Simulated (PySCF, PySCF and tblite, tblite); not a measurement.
# 3-pentanone (C5H10O): conformers and averaged spectra

Which conformers does 3-pentanone (C5H10O) (`CCC(=O)CC`) populate, and what do their averaged NMR parameters look like?

Programs: PySCF 2.14.0 with density-fitted response routines of our own, and tblite 0.8.0. All values are computed, except where a source is named. Atoms count from 0 throughout.

## 1. The starting structure

16 atoms, charge 0, multiplicity 1; geometry from: MMFF94s geometry.

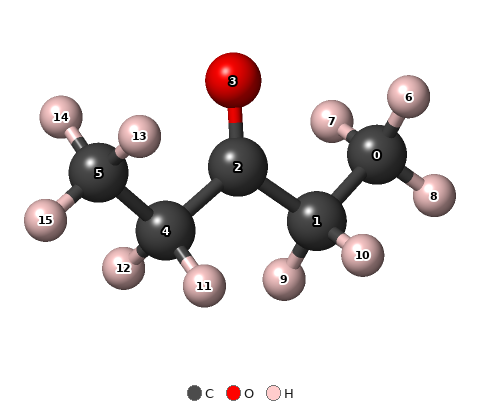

The starting geometry (carbon dark grey, oxygen red, hydrogen pink), atoms numbered.

## 2. GFN2-xTB relaxation, conformer 1

What the job is given:

```
{"job": {"xc": "GFN2-xTB", "basis": "xTB", "kind": "relax"}, "charge": 0, "multiplicity": 1}
C     -2.514600     0.366700    -0.302500
C     -1.241300    -0.445900    -0.542100
C     -0.005100     0.279600    -0.034400
O     -0.024900     1.425200     0.332600
C      1.258000    -0.567000    -0.029600
C      2.502800     0.272400     0.262200
H     -2.434200     1.353100    -0.788100
H     -2.669900     0.530200     0.777000
H     -3.376500    -0.166600    -0.711300
H     -1.305100    -1.436700    -0.054100
H     -1.101200    -0.623400    -1.626800
H      1.348400    -1.087100    -1.002300
H      1.132900    -1.346500     0.748300
H      2.647700     1.033800    -0.523400
H      2.392400     0.795500     1.227200
H      3.383700    -0.373700     0.301600
```

On the command line:

```
$ OMP_NUM_THREADS=1 python ens_run.py task.json out
```

The driver reads the study from task.json and runs its stages one after another.

Log:

```text
step      E/eV     max force
  0    -540.40173    0.538
  1    -540.42414    0.260
  2    -540.43464    0.187
  3    -540.43577    0.266
  4    -540.43645    0.058
  5    -540.43666    0.065
  6    -540.43697    0.036
  7    -540.43709    0.029
  8    -540.43718    0.018
  9    -540.43721    0.015
 10    -540.43725    0.019
 11    -540.43728    0.023
 12    -540.43732    0.017
 13    -540.43735    0.017
 14    -540.43738    0.016
 15    -540.43741    0.015
 16    -540.43742    0.012
 17    -540.43743    0.008
 18    -540.43744    0.007
 19    -540.43745    0.007
 20    -540.43746    0.008
 21    -540.43747    0.008
 22    -540.43748    0.009
 23    -540.43749    0.010
 24    -540.43752    0.014
 25    -540.43753    0.010
 26    -540.43754    0.007
 27    -540.43755    0.008
 28    -540.43755    0.008
 29    -540.43756    0.008
 30    -540.43756    0.005
 31    -540.43757    0.002
```

Gain 0.036 eV; displacement 0.02 Å root mean square.

GFN2-xTB relaxation, conformer 2:

What the job is given:

```
{"job": {"xc": "GFN2-xTB", "basis": "xTB", "kind": "relax"}, "charge": 0, "multiplicity": 1}
C     -2.189100    -0.043300    -0.417700
C     -1.219200    -0.949200     0.277100
C      0.218800    -0.647300    -0.123300
O      0.761700    -1.287100    -1.021700
C      0.888200     0.513400     0.590000
C      2.327300     0.698100     0.144900
H     -2.095000    -0.114300    -1.508100
H     -2.028400     1.011000    -0.136900
H     -3.219600    -0.309700    -0.147100
H     -1.304600    -0.861100     1.378800
H     -1.427400    -2.001600     0.036300
H      0.853600     0.319400     1.661700
H      0.320800     1.430900     0.382700
H      2.925500    -0.203100     0.345500
H      2.392700     0.917700    -0.923200
H      2.787000     1.535000     0.699300
```

Log:

```text
step      E/eV     max force
  0    -540.34812    1.846
  1    -540.38481    2.285
  2    -540.41323    0.336
  3    -540.41624    0.139
  4    -540.41819    0.107
  5    -540.41942    0.125
  6    -540.42014    0.072
  7    -540.42078    0.067
  8    -540.42125    0.058
  9    -540.42150    0.035
 10    -540.42150    0.035
 11    -540.42159    0.039
 12    -540.42178    0.035
 13    -540.42191    0.032
 14    -540.42201    0.027
 15    -540.42211    0.032
 16    -540.42222    0.032
 17    -540.42232    0.028
 18    -540.42242    0.020
 19    -540.42249    0.021
 20    -540.42255    0.018
 21    -540.42260    0.015
 22    -540.42264    0.016
 23    -540.42269    0.019
 24    -540.42273    0.015
 25    -540.42277    0.015
 26    -540.42281    0.016
 27    -540.42288    0.023
 28    -540.42298    0.029
 29    -540.42310    0.028
 30    -540.42320    0.022
 31    -540.42326    0.018
 32    -540.42330    0.016
 33    -540.42335    0.019
 34    -540.42340    0.021
 35    -540.42346    0.019
 36    -540.42354    0.025
 37    -540.42363    0.028
 38    -540.42373    0.031
 39    -540.42384    0.029
 40    -540.42394    0.026
 41    -540.42404    0.030
 42    -540.42414    0.027
 43    -540.42427    0.033
 44    -540.42446    0.039
 45    -540.42471    0.044
 46    -540.42497    0.048
 47    -540.42522    0.037
 48    -540.42543    0.034
 49    -540.42558    0.026
 50    -540.42567    0.019
 51    -540.42571    0.016
 52    -540.42574    0.014
 53    -540.42578    0.017
 54    -540.42581    0.017
 55    -540.42584    0.019
 56    -540.42588    0.020
 57    -540.42595    0.023
 58    -540.42604    0.033
 59    -540.42616    0.032
 60    -540.42625    0.029
 61    -540.42634    0.026
 62    -540.42646    0.028
 63    -540.42681    0.060
 64    -540.42717    0.069
 65    -540.42765    0.067
 66    -540.42808    0.055
 67    -540.42848    0.056
 68    -540.42874    0.088
 69    -540.42903    0.078
 70    -540.42927    0.036
 71    -540.42944    0.025
 72    -540.42950    0.026
 73    -540.42963    0.021
 74    -540.42971    0.016
 75    -540.42977    0.024
 76    -540.42979    0.022
 77    -540.42981    0.008
 78    -540.42982    0.008
 79    -540.42983    0.008
 80    -540.42983    0.006
 81    -540.42984    0.004
```

Relaxing gained 0.082 eV and moved the atoms by 0.22 Å on average (rms).

## 3. GFN2-xTB relaxation, conformer 3

What the job is given:

```
{"job": {"xc": "GFN2-xTB", "basis": "xTB", "kind": "relax"}, "charge": 0, "multiplicity": 1}
C     -2.134500    -0.331400    -0.537600
C     -1.051600     0.700400    -0.333900
C     -0.119600     0.270200     0.806200
O     -0.313400     0.674000     1.947100
C      1.021800    -0.649300     0.470900
C      2.222400     0.145400    -0.004100
H     -2.727600    -0.468900     0.373900
H     -1.721600    -1.296200    -0.816200
H     -2.816500    -0.005500    -1.329700
H     -0.464900     0.834900    -1.233400
H     -1.482800     1.667400    -0.070300
H      0.701300    -1.363400    -0.302200
H      1.267700    -1.228100     1.367600
H      2.548900     0.861000     0.761600
H      3.063200    -0.514600    -0.212400
H      1.999800     0.713100    -0.898900
```

Log:

```text
step      E/eV     max force
  0    -540.35975    1.707
  1    -540.38095    1.899
  2    -540.40302    0.263
  3    -540.40493    0.118
  4    -540.40702    0.124
  5    -540.40852    0.108
  6    -540.40934    0.064
  7    -540.40985    0.055
  8    -540.41025    0.057
  9    -540.41058    0.048
 10    -540.41085    0.039
 11    -540.41085    0.039
 12    -540.41097    0.035
 13    -540.41124    0.047
 14    -540.41137    0.036
 15    -540.41157    0.073
 16    -540.41184    0.070
 17    -540.41200    0.036
 18    -540.41219    0.038
 19    -540.41237    0.055
 20    -540.41257    0.066
 21    -540.41277    0.045
 22    -540.41290    0.025
 23    -540.41296    0.016
 24    -540.41299    0.016
 25    -540.41300    0.011
 26    -540.41302    0.012
 27    -540.41303    0.011
 28    -540.41305    0.011
 29    -540.41307    0.015
 30    -540.41309    0.012
 31    -540.41311    0.009
 32    -540.41312    0.009
 33    -540.41312    0.008
 34    -540.41313    0.007
 35    -540.41314    0.007
 36    -540.41315    0.008
 37    -540.41316    0.006
 38    -540.41316    0.005
 39    -540.41316    0.005
 40    -540.41317    0.006
 41    -540.41318    0.009
 42    -540.41319    0.012
 43    -540.41321    0.016
 44    -540.41324    0.015
 45    -540.41327    0.015
 46    -540.41329    0.010
 47    -540.41331    0.010
 48    -540.41332    0.009
 49    -540.41333    0.009
 50    -540.41334    0.008
 51    -540.41335    0.007
 52    -540.41335    0.007
 53    -540.41336    0.005
 54    -540.41336    0.004
```

The energy fell by 0.054 eV, and the atoms moved 0.04 Å (root mean square).

GFN2-xTB relaxation, conformer 4:

What the job is given:

```
{"job": {"xc": "GFN2-xTB", "basis": "xTB", "kind": "relax"}, "charge": 0, "multiplicity": 1}
C     -1.829100    -0.474300     0.557200
C     -1.180500     0.584700    -0.320000
C      0.145900     1.062900     0.277000
O      0.288500     2.260500     0.563700
C      1.256800     0.065700     0.491300
C      1.696300    -0.582300    -0.815000
H     -1.941600    -0.118100     1.586400
H     -1.248500    -1.392800     0.580000
H     -2.828700    -0.713600     0.173800
H     -1.006000     0.201700    -1.318000
H     -1.846700     1.442700    -0.403500
H      0.935200    -0.687600     1.213600
H      2.100900     0.603500     0.937400
H      0.920900    -1.224500    -1.227300
H      1.944800     0.181500    -1.564500
H      2.584200    -1.201000    -0.631000
```

Log:

```text
step      E/eV     max force
  0    -540.33613    2.368
  1    -540.34710    2.864
  2    -540.39181    0.257
  3    -540.39359    0.126
  4    -540.39600    0.199
  5    -540.39712    0.185
  6    -540.39809    0.077
  7    -540.39869    0.071
  8    -540.39921    0.089
  9    -540.39953    0.055
 10    -540.39979    0.043
 11    -540.40008    0.051
 12    -540.40036    0.074
 13    -540.40056    0.056
 14    -540.40068    0.031
 15    -540.40068    0.031
 16    -540.40073    0.027
 17    -540.40084    0.034
 18    -540.40087    0.031
 19    -540.40089    0.021
 20    -540.40098    0.019
 21    -540.40101    0.019
 22    -540.40112    0.021
 23    -540.40121    0.028
 24    -540.40130    0.028
 25    -540.40137    0.028
 26    -540.40147    0.025
 27    -540.40157    0.032
 28    -540.40167    0.028
 29    -540.40173    0.018
 30    -540.40176    0.013
 31    -540.40178    0.012
 32    -540.40180    0.013
 33    -540.40183    0.017
 34    -540.40188    0.019
 35    -540.40194    0.020
 36    -540.40203    0.026
 37    -540.40217    0.039
 38    -540.40238    0.050
 39    -540.40265    0.049
 40    -540.40290    0.034
 41    -540.40307    0.031
 42    -540.40321    0.038
 43    -540.40336    0.040
 44    -540.40354    0.036
 45    -540.40371    0.033
 46    -540.40386    0.030
 47    -540.40399    0.032
 48    -540.40410    0.024
 49    -540.40418    0.019
 50    -540.40423    0.016
 51    -540.40427    0.017
 52    -540.40432    0.016
 53    -540.40436    0.014
 54    -540.40440    0.016
 55    -540.40446    0.022
 56    -540.40454    0.027
 57    -540.40463    0.028
 58    -540.40471    0.022
 59    -540.40478    0.019
 60    -540.40484    0.021
 61    -540.40493    0.029
 62    -540.40503    0.030
 63    -540.40514    0.028
 64    -540.40525    0.029
 65    -540.40539    0.031
 66    -540.40553    0.027
 67    -540.40561    0.020
 68    -540.40565    0.016
 69    -540.40567    0.014
 70    -540.40569    0.013
 71    -540.40571    0.012
 72    -540.40572    0.007
 73    -540.40572    0.006
 74    -540.40573    0.005
 75    -540.40573    0.005
 76    -540.40573    0.004
 77    -540.40573    0.003
```

Gain 0.070 eV; displacement 0.13 Å root mean square.

## 4. Shieldings, conformer 1: B97-2/pcSseg-1 in water

What the job is given:

```
{"job": {"xc": "B97-2", "basis": "pcSseg-1", "solvent": "water", "kind": "nmr", "pop": true}, "charge": 0, "multiplicity": 1}
C     -2.514735     0.357523    -0.305633
C     -1.237385    -0.438344    -0.538476
C     -0.005261     0.288007    -0.031743
O     -0.024889     1.433847     0.334434
C      1.253730    -0.559009    -0.027577
C      2.503146     0.263162     0.259124
H     -2.437809     1.332417    -0.779772
H     -2.672428     0.513066     0.758643
H     -3.373577    -0.168356    -0.715200
H     -1.295217    -1.415877    -0.055008
H     -1.095497    -0.613190    -1.608641
H      1.337976    -1.071686    -0.988173
H      1.127071    -1.327104     0.740504
H      2.648363     1.010312    -0.517022
H      2.398121     0.781304     1.208678
H      3.381317    -0.376373     0.300255
```

Log:

```text
coarse grid: 12720 points
cycle   1  E = -271.4912123009  dE =  5.551e-01  |g| = 8.005e-01  |ddm| = 3.380e+00
cycle   2  E = -271.2145858249  dE =  2.766e-01  |g| = 1.445e+00  |ddm| = 1.809e+00
cycle   3  E = -271.6140359984  dE = -3.995e-01  |g| = 1.682e-01  |ddm| = 1.356e+00
cycle   4  E = -271.6205441101  dE = -6.508e-03  |g| = 4.045e-02  |ddm| = 1.528e-01
cycle   5  E = -271.6209118094  dE = -3.677e-04  |g| = 7.017e-03  |ddm| = 3.261e-02
cycle   6  E = -271.6209219017  dE = -1.009e-05  |g| = 2.468e-03  |ddm| = 6.888e-03
cycle   7  E = -271.6209232070  dE = -1.305e-06  |g| = 4.478e-04  |ddm| = 2.678e-03
final grid: 120968 points
cycle   8  E = -271.6635571889  dE = -5.806e-05  |g| = 5.229e-03  |ddm| = 2.821e-02
cycle   9  E = -271.6635463167  dE =  1.087e-05  |g| = 9.388e-03  |ddm| = 1.132e-02
cycle  10  E = -271.6635620570  dE = -1.574e-05  |g| = 6.984e-04  |ddm| = 6.937e-03
cycle  11  E = -271.6635621541  dE = -9.713e-08  |g| = 2.155e-04  |ddm| = 6.067e-04
cycle  12  E = -271.6635621654  dE = -1.135e-08  |g| = 2.215e-05  |ddm| = 1.925e-04
cycle  13  E = -271.6635621655  dE = -1.120e-10  |g| = 6.747e-06  |ddm| = 2.093e-05
converged SCF energy = -271.6635621655

GIAO shielding tensors (ppm)
atom      isotropic    diamagn.    paramagn.     s11        s22        s33       span
  0 C      176.574     245.694     -69.120    172.141    174.210    183.371     11.230
  1 C      146.938     253.506    -106.567    124.529    137.243    179.043     54.513
  2 C      -32.806     253.108    -285.914   -103.940    -94.768    100.290    204.230
  3 O     -242.148     404.730    -646.878   -776.125   -351.460    401.141   1177.266
  4 C      146.935     253.442    -106.507    124.506    137.252    179.047     54.541
  5 C      176.581     245.716     -69.135    172.152    174.215    183.377     11.224
  6 H       30.532      29.982       0.550     26.381     28.874     36.341      9.959
  7 H       30.944      30.005       0.939     27.133     28.680     37.018      9.885
  8 H       30.839      27.576       3.262     26.252     28.535     37.729     11.478
  9 H       28.989      32.462      -3.473     24.560     29.627     32.779      8.219
 10 H       29.283      31.791      -2.508     25.006     29.745     33.099      8.093
 11 H       28.989      32.281      -3.292     24.562     29.628     32.776      8.214
 12 H       29.283      32.101      -2.818     25.002     29.748     33.100      8.098
 13 H       30.945      29.814       1.130     27.133     28.673     37.028      9.894
 14 H       30.531      30.190       0.341     26.376     28.884     36.332      9.956
 15 H       30.840      27.659       3.180     26.252     28.536     37.731     11.479
```

Wall time 21 s (1 thread of Intel Xeon Platinum 8488C, shared host); peak memory 0.86 GiB.

This run: HOMO -6.99 eV, LUMO -0.29 eV; dipole 3.76 D.

The fields below are evaluated on a grid from the run's orbitals.

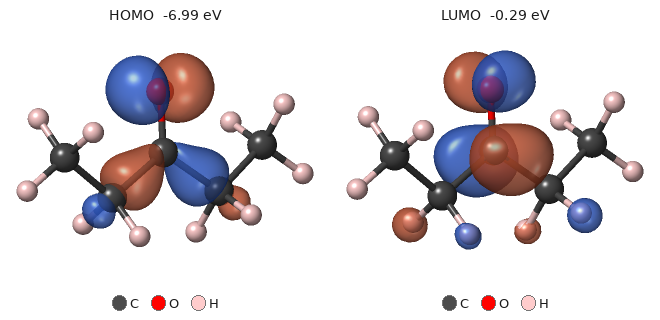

Frontier orbitals at B97-2/pcSseg-1; each surface holds 70 % of the orbital's density, blue and red mark the sign.

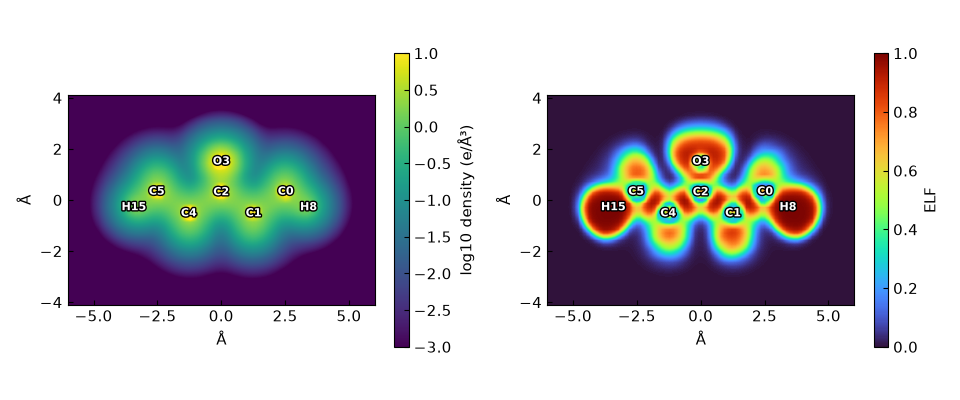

Density (left) and ELF (right) in a plane through or near 8 of the atoms.

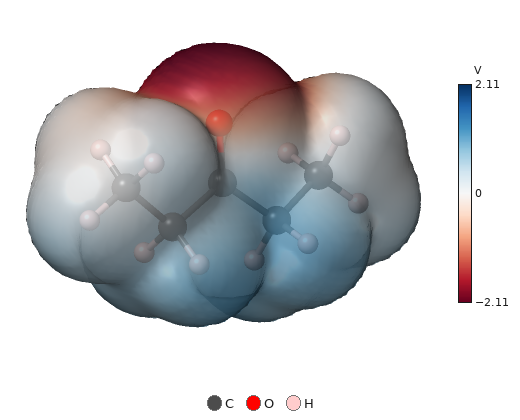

The potential that a unit positive charge feels on the 0.002 e/bohr³ surface, from -2.11 V near O3 to 1.17 V near H9.

## 5. Single-point energy, conformer 1: PBE0/def2-SVP in water

Changed since step 4:

```diff
@@ -1,2 +1,2 @@
-{"job": {"xc": "B97-2", "basis": "pcSseg-1", "solvent": "water", "kind": "nmr", "pop": true}, "charge": 0, "multiplicity": 1}
+{"job": {"xc": "PBE0", "basis": "def2-SVP", "solvent": "water", "kind": "sp"}, "charge": 0, "multiplicity": 1}
 C     -2.514735     0.357523    -0.305633
```

Log:

```text
coarse grid: 12720 points
cycle   1  E = -271.1018328775  dE =  5.460e-01  |g| = 7.582e-01  |ddm| = 3.948e+00
cycle   2  E = -270.8651577747  dE =  2.367e-01  |g| = 1.346e+00  |ddm| = 2.489e+00
cycle   3  E = -271.2173699863  dE = -3.522e-01  |g| = 1.428e-01  |ddm| = 1.822e+00
cycle   4  E = -271.2222038059  dE = -4.834e-03  |g| = 3.595e-02  |ddm| = 1.676e-01
cycle   5  E = -271.2225062318  dE = -3.024e-04  |g| = 6.279e-03  |ddm| = 4.015e-02
cycle   6  E = -271.2225150622  dE = -8.830e-06  |g| = 2.077e-03  |ddm| = 7.814e-03
final grid: 120968 points
cycle   7  E = -271.2693232966  dE = -1.694e-05  |g| = 1.280e-02  |ddm| = 3.238e-02
cycle   8  E = -271.2692649785  dE =  5.832e-05  |g| = 2.158e-02  |ddm| = 3.386e-02
cycle   9  E = -271.2693575345  dE = -9.256e-05  |g| = 2.311e-03  |ddm| = 2.229e-02
cycle  10  E = -271.2693587251  dE = -1.191e-06  |g| = 8.098e-05  |ddm| = 1.999e-03
cycle  11  E = -271.2693587265  dE = -1.379e-09  |g| = 3.793e-05  |ddm| = 1.673e-04
cycle  12  E = -271.2693587268  dE = -3.560e-10  |g| = 9.305e-06  |ddm| = 5.894e-05
converged SCF energy = -271.2693587268
```

It took 5.5 s on 1 thread of Intel Xeon Platinum 8488C, shared host; peak memory 0.7 GiB.

Key values: HOMO -7.14 eV, LUMO -0.07 eV; dipole 3.54 D.

[end of part 1 of 4]
